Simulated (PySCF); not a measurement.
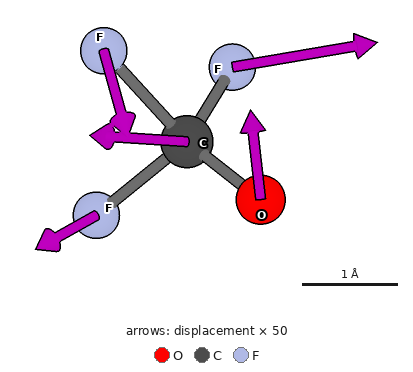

A relaxation of COF$_{3}$ (charge −1). The starting structure is drawn; purple arrows show the displacements, magnified 50 times. The two geometries are superimposed by the best rigid fit.

Style: ball-and-stick. Shown from a free direction.

The start comes from GFN2-xTB. Its atoms were then displaced at random by about 0.01 Å.

Level of theory: PBE0-D3(BJ)/def2-SVP geometry optimisation, gas phase (PySCF). 

Q: What did the optimiser do to the structure, and how much energy did it gain?

A: The energy falls by 0.038 eV in 6 geometry steps. The atom that moves furthest after the best rigid fit is an F atom (0.032 Å). By element the largest moves are F 0.032 Å, C 0.024 Å, O 0.019 Å. Some distances before and after: C–F 1.434 → 1.416 Å, C–F 1.402 → 1.416 Å, C–O 1.206 → 1.215 Å. Among the angles between lasting bonds that change: O–C–F 119.7° → 117.0°. The run took 13 s on 1 thread of Intel(R) Xeon(R) Platinum 8259CL CPU @ 2.50GHz, on a shared host.

Limits of the set-up: the basis has no diffuse functions, which an anion needs.
